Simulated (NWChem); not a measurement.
## Single-point calculation of SiHClF₂ (charge +1)

- system: SiHClF₂, charge +1, multiplicity 2
- method: MP2/6-311+G**, UHF (NWChem 7.3.0)

The geometry is that of the parent species in another charge or spin state. The geometry comes from this level: PBE0-D4/def2-TZVP.

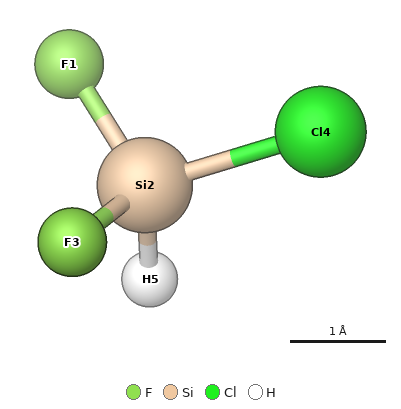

**Figure 1.** The structure as given in the input (ball-and-stick view, seen at a tilt; atoms are numbered from 1 in the order of the input). Bond lengths as drawn: Cl–Si 2.02 Å, F–Si 1.58 Å and H–Si 1.46 Å.

## Input file
```python
from ase import Atoms
from ase.calculators.nwchem import NWChem

molecule = Atoms(['F', 'Si', 'F', 'Cl', 'H'], positions=[
    [-0.339600, -0.621400, 1.420100],
    [0.095900, -0.000200, 0.037800],
    [-0.033500, 1.566800, 0.156500],
    [-1.157500, -0.656000, -1.401500],
    [1.484600, -0.363000, -0.254200],
])

calc = NWChem(
    label='clf2hsi',
    theory='mp2',
    memory='2200 mb',
    basis='6-311+G**',
    basispar='spherical bse',
    charge=1,
    scf={'nopen': '1', 'uhf': None, 'thresh': '1e-08', 'maxiter': '80'},
    mp2={'freeze': 'core 12', 'tight': None},
    task='energy',
)
molecule.calc = calc

print(f"energy = {molecule.get_potential_energy():.6f} eV")
```

## File clf2hsi.nwi
```
title "clf2hsi"

permanent_dir clf2hsi

scratch_dir clf2hsi

start clf2hsi

geometry units angstrom nocenter noautosym noautoz
  F  -3.3960000000000001e-01 -6.2139999999999995e-01 1.4200999999999999e+00
  Si 9.5899999999999999e-02 -2.0000000000000001e-04 3.7800000000000000e-02
  F  -3.3500000000000002e-02 1.5668000000000000e+00 1.5650000000000000e-01
  Cl -1.1575000000000000e+00 -6.5600000000000003e-01 -1.4015000000000000e+00
  H  1.4845999999999999e+00 -3.6299999999999999e-01 -2.5419999999999998e-01
end

charge 1

memory 2200 mb

basis spherical bse noprint
   * library 6-311+G**
end

scf
  nopen 1
  uhf
  thresh 1e-08
  maxiter 80
end
mp2
  freeze core 12
  tight
end

task mp2 energy
```

Launched with:
```bash
export ASE_NWCHEM_COMMAND="nwchem PREFIX.nwi > PREFIX.nwo"
python run.py
```

## The program's output
```
energy = -25805.182627 eV
```

## Summary

```csv
quantity,value
outcome,converged
total energy,−948.322978 hartree
SCF energy,−947.704378 hartree
correlation energy,−0.618600 hartree
basis functions,110
⟨S²⟩,0.758
hardware,"1 thread of Intel Xeon (Granite Rapids), 32 GiB of memory available, shared host"
wall time,98 s
peak memory,0.34 GiB
```
